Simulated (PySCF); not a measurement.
Run report: At³⁺, atomic calculation

System: At³⁺, configuration 1s2 2s2 2p6 3s2 3p6 3d10 4s2 4p6 4d10 4f14 5s2 5p6 5d10 6s2 6p2, multiplicity 3.
Method: unrestricted PBE0, aug-cc-pVQZ-PP plus 1 even-tempered diffuse shell per l with ECP60, scalar-relativistic core potential (PySCF).

The input:
```python
from pyscf import gto, scf, dft, mp, cc
import basis_set_exchange as bse
txt = bse.get_basis("aug-cc-pVQZ-PP", elements=["At"], fmt="nwchem", header=False, augment_diffuse=1)
cut = txt.index("\nECP")
mol = gto.M(atom="At 0 0 0", charge=3, spin=2, symmetry="D2h",
            basis=gto.basis.parse(txt[:cut]),
            ecp={"At": gto.basis.parse_ecp(txt[cut:])})
mf = dft.UKS(mol, xc="PBE0")
mf.irrep_nelec = {'Ag': (4, 4), 'B1g': (1, 1), 'B2g': (1, 1), 'B3g': (1, 1), 'B1u': (2, 1), 'B2u': (2, 1), 'B3u': (1, 1)}
mf.kernel()
```

The script is an equivalent of what the driver set up; the driver started from orbitals of its own, so the log can be shorter than this script's would be, and it computed the properties (radii, ⟨L²⟩, response) afterwards. It held the occupations shell by shell, which the script's counts by irreducible representation don't always enforce.

Hardware: 1 thread of Arm Neoverse N1, 23 GiB of memory available, shared host.

Launched within a batch (the task file carries these settings):
```bash
OMP_NUM_THREADS=1 python <driver script> TASK.json OUT
```

The program's output (extracts):
```
damping factor = 0
level_shift factor = 0
DIIS = <class 'pyscf.scf.diis.CDIIS'>
diis_start_cycle = 1
diis_space = 10
diis_damp = 0
SCF conv_tol = 1e-09
SCF conv_tol_grad = None
number electrons alpha = 12  beta = 10
XC functionals = PBE0
    C. Adamo and V. Barone.,  J. Chem. Phys. 110, 6158 (1999)
    M. Ernzerhof and G. E. Scuseria.,  J. Chem. Phys. 110, 5029 (1999)
cycle= 1 E= -260.406429922666  delta_E= -0.00588  |g|= 0.00885  |ddm|= 0.473
cycle= 2 E= -260.406462260575  delta_E= -3.23e-05  |g|= 0.00246  |ddm|= 0.0224
cycle= 3 E= -260.406463495895  delta_E= -1.24e-06  |g|= 0.000942  |ddm|= 0.00904
cycle= 4 E= -260.406463681071  delta_E= -1.85e-07  |g|= 3.15e-05  |ddm|= 0.00185
cycle= 5 E= -260.406463681832  delta_E= -7.61e-10  |g|= 2.89e-06  |ddm|= 8.01e-05
converged SCF energy = -260.406463681832  <S^2> = 2.0017254  2S+1 = 3.00115
```

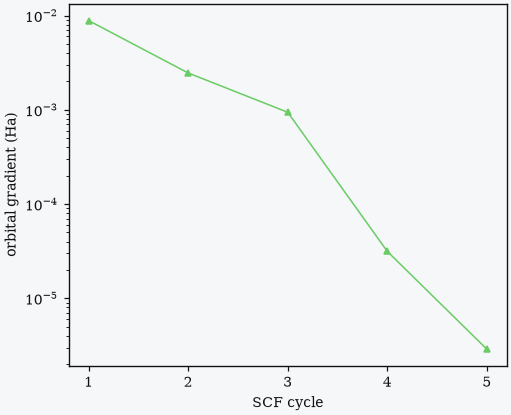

**Figure 1.** Convergence: orbital gradient against the SCF cycle. The residual falls at every step. It goes from 0.0089 to 2.9×10⁻⁶ in 5 steps.

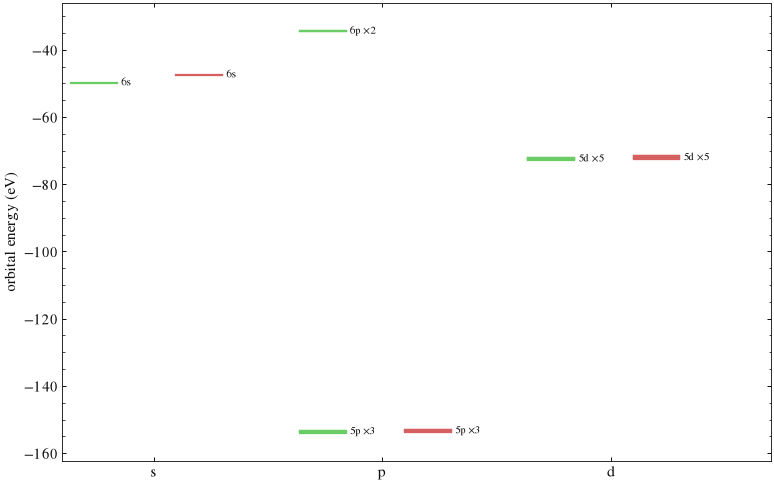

**Figure 2.** Orbital energies of the mean field, from the top down to −153.9 eV, by angular momentum, α spin at the left of each column and β at the right; ×n counts the orbitals under one label. The highest filled orbital is 6p α at −34.4 eV, the lowest empty one p α at −32.0 eV.

Results in brief:

```
                                                quantity                value
                                                 outcome            converged
total energy (valence electrons, under a core potential)  −260.406464 hartree
                                                    ⟨S²⟩                2.002
                                                    ⟨L²⟩                 2.00
                                          SCF iterations                    5
                                               wall time                5.2 s
```
